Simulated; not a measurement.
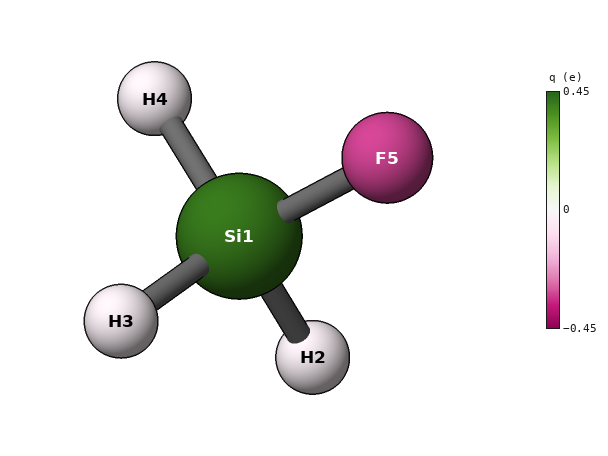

Atoms are coloured by their Mulliken charges. Computed geometry: PBE0-D4/def2-TZVP optimisation. Method: RKS PBE0-D4/def2-TZVP.

List the Mulliken charges.

```tsv
atom	value (e)
Si1	0.41
H2	−0.03
H3	−0.03
H4	−0.03
F5	−0.32
```

Mulliken values depend strongly on the basis set and can even reverse the polarity of a bond.

Time and hardware: the PBE0-D4/def2-TZVP vibrational analysis behind this (5 atoms in its input) needed 4 s on 8 threads of Intel Xeon Platinum 8375C. The host was shared with other jobs. The program was a development build.
